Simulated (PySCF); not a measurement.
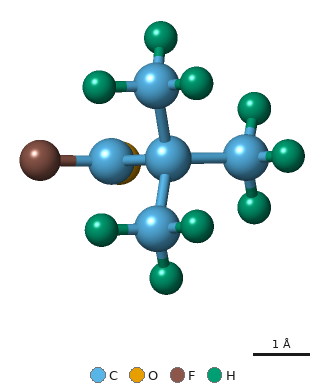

Starting structure of C5H9FO. A ball-and-stick model, seen at a tilt.

The start comes from GFN2-xTB. Its atoms were then displaced at random by about 0.01 Å.

Method: PBE0-D3(BJ)/def2-SVP geometry optimisation, gas phase in PySCF.

```xyz
16

C     0.1544    1.2763   -0.8008
C    -0.0626    0.0350    0.0327
C    -0.4582   -1.1540   -0.8632
C     1.2494   -0.2794    0.8258
C    -1.1794    0.2665    1.0011
O    -1.8618    1.2262    1.1753
F    -1.3768   -0.8295    1.8000
H     0.4046    2.1526   -0.1758
H     0.9314    1.1563   -1.5062
H    -0.7828    1.5421   -1.3310
H     0.3590   -1.3538   -1.5477
H    -1.3374   -0.9349   -1.4114
H    -0.6346   -2.0327   -0.2643
H     1.4604    0.5496    1.4913
H     1.0741   -1.1850    1.4351
H     2.0412   -0.4378    0.1499
```

> Predict the outcome.

The atom that moves furthest after the best rigid fit is H13 (0.054 Å). Largest moves by element: H 0.054 Å, C 0.037 Å, F 0.028 Å, O 0.022 Å. Near-neighbour distances that change, for instance: C4–H16 1.053 → 1.101 Å, C1–H9 1.056 → 1.100 Å, C2–C4 1.565 → 1.535 Å, C5–F7 1.371 → 1.347 Å. Bond angles that change, for instance: H14–C4–H16 111.3° → 108.0°, C2–C4–H15 108.1° → 111.3°, C2–C4–H14 108.7° → 111.3°. Over 8 geometry steps the energy falls by 0.184 eV.

History of the run:

| step | E − E(0), eV |
| --- | --- |
| 0 | 0.0000 |
| 1 | -0.1625 |
| 2 | -0.1727 |
| 3 | -0.1754 |
| 4 | -0.1772 |
| 5 | -0.1805 |
| 6 | -0.1821 |
| 7 | -0.1836 |
| 8 | -0.1839 |

Final geometry:

```xyz
16

C     0.1307    1.3016   -0.7913
C    -0.0593    0.0379    0.0410
C    -0.4416   -1.1506   -0.8520
C     1.2144   -0.2913    0.8316
C    -1.1878    0.2708    1.0214
O    -1.8593    1.2357    1.1560
F    -1.3932   -0.8075    1.8013
H     0.3676    2.1652   -0.1534
H     0.9556    1.1594   -1.5052
H    -0.7803    1.5460   -1.3561
H     0.3638   -1.3373   -1.5782
H    -1.3653   -0.9468   -1.4149
H    -0.5915   -2.0641   -0.2594
H     1.5093    0.5466    1.4816
H     1.0770   -1.1840    1.4577
H     2.0408   -0.4842    0.1309
```

The end point in the same view:

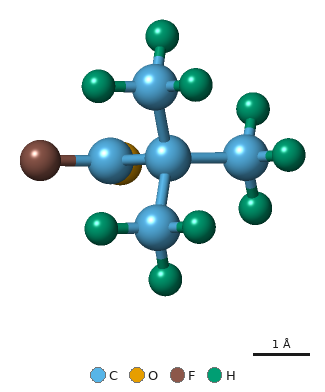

The PBE0-D3(BJ)/def2-SVP geometry optimisation behind this (16 atoms in its input) needed 74 s on one thread of Arm Neoverse V1, with a peak memory of 0.59 GiB. The host was shared with other jobs, which can slow a run.
